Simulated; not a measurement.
C$_{6}$H$_{16}$Cl$_{2}$N$_{2}$Zr

```xyz
27

C    -0.6768   -2.1576   -0.2667
C    -1.9536   -1.5790    0.3107
C    -1.9854   -1.7157    1.8270
N    -2.1250   -0.1908   -0.0906
Zr   -1.1948    1.3303   -1.0133
Cl   -1.5415    3.2607    0.3318
Cl   -2.1295    1.5694   -3.1778
N     0.7236    0.8190   -1.2954
C     1.8865    0.7356   -0.4259
C     1.4972    1.1138    0.9922
C     3.0233    1.6075   -0.9365
H     0.2002   -1.6374    0.1259
H    -0.6619   -2.0719   -1.3553
H    -0.5908   -3.2142   -0.0050
H    -2.7941   -2.1581   -0.0991
H    -2.9113   -1.3075    2.2401
H    -1.1493   -1.1722    2.2753
H    -1.9165   -2.7647    2.1265
H    -3.0384    0.1350    0.2272
H     0.9678    0.5814   -2.2534
H     2.2357   -0.3083   -0.4140
H     0.6770    0.4893    1.3609
H     2.3413    0.9846    1.6719
H     1.1816    2.1598    1.0432
H     2.7214    2.6579   -0.9417
H     3.3053    1.3296   -1.9553
H     3.9080    1.5036   -0.3030
```

Geometry: PBE0-D4/def2-TZVP; core potentials replace the inner electrons of Zr.

Method: RKS PBE0-D4/def2-TZVPP.

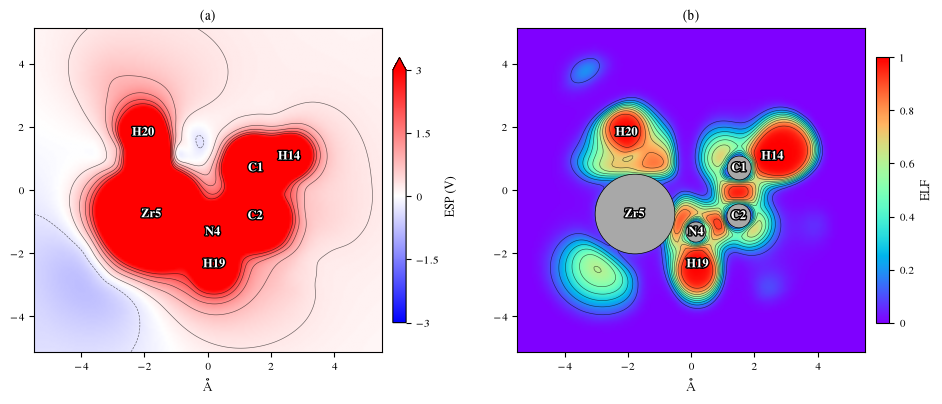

Figure 1. (a) molecular electrostatic potential; (b) electron localisation function on the plane of atoms C2, C1 and H14. Grey discs cover the atomic cores in the ELF map.

What does the map show?

Answer. The section cuts through C, N, Zr and H sites.
C–N (1.46 Å): the ELF peaks at about 0.90 between the atoms; a shared electron pair.
C–C (1.52 Å): the ELF peaks at about 0.95 between the atoms; a covalent bond.
Zr–N (2.01 Å): the ELF peaks at about 0.85 in the valence shell of N, 0.6 Å from its nucleus, and drops to about 0.30 between the two atoms.
N–H (1.02 Å): the ELF climbs to about 1 towards the hydrogen, as it does in any bond to H: a covalent bond by its length.
C–H (1.09 Å): the ELF climbs to about 1 towards the hydrogen; a covalent bond by its length.
In this plane, outside the dense part of the molecule, the potential is most negative (−0.8 V) near Cl6, which lies off the plane.

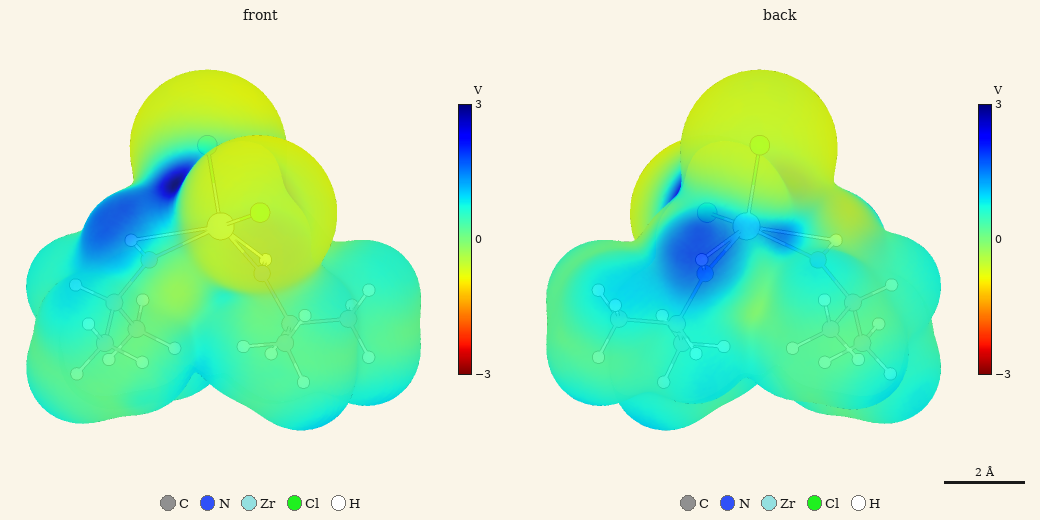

Figure 2. The electrostatic potential painted on the density surface at 0.002 e/bohr³, seen from the front and from behind; red is negative and blue positive.

Which sites attract a positive test charge, and which a negative one?

Answer. A positive charge is drawn to the negative regions and a negative charge to the positive ones. The most negative region (about −0.8 V) lies over Cl6 and Cl7, the most positive (about +2.2 V) over Zr5.

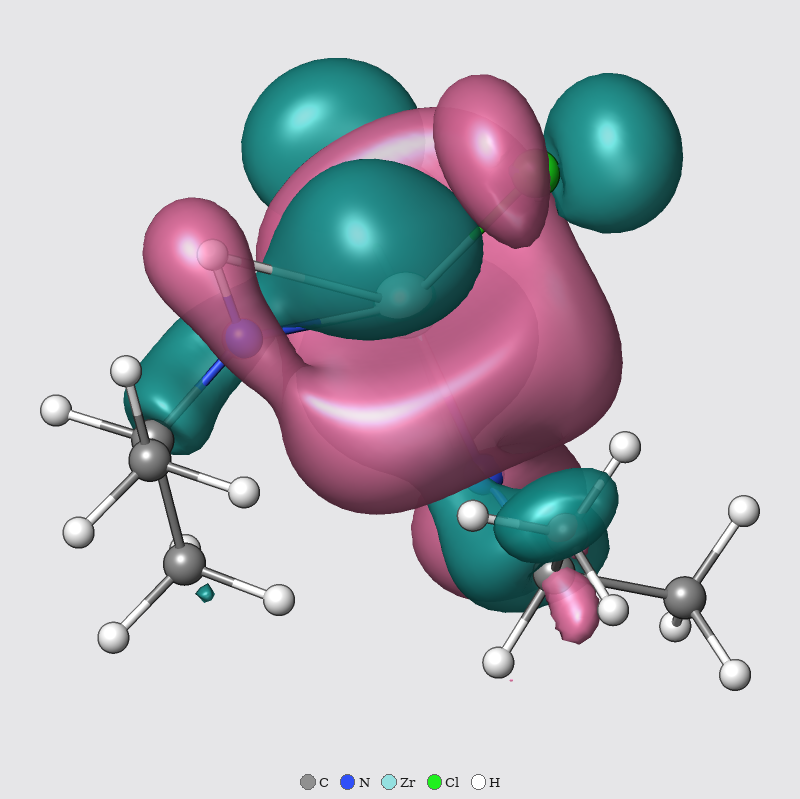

Figure 3. One frontier orbital at ±0.05 Å⁻³ᐟ² (teal and pink are the two phases), seen at a tilt.

Which orbital is it: HOMO or LUMO?

Answer. The LUMO, at −1.26 eV. Its weight (Hirshfeld) is mainly on Zr5 (about 65 %), Cl7 (about 10 %), N8 (about 5 %) and Cl6 (about 5 %).

Run time: the PBE0-D4/def2-TZVPP single point behind this (27 atoms in its input) took 16 s on one NVIDIA H100 GPU, with 11 threads of AMD EPYC 7R13. Launch command: `dft run in.yaml --threads 11 --pin off --events-out ev --progress --plain --max-ram 174080MiB --backend cuda --devices 0, --max-vram 75GiB`. The host was shared, and the program was a development build.
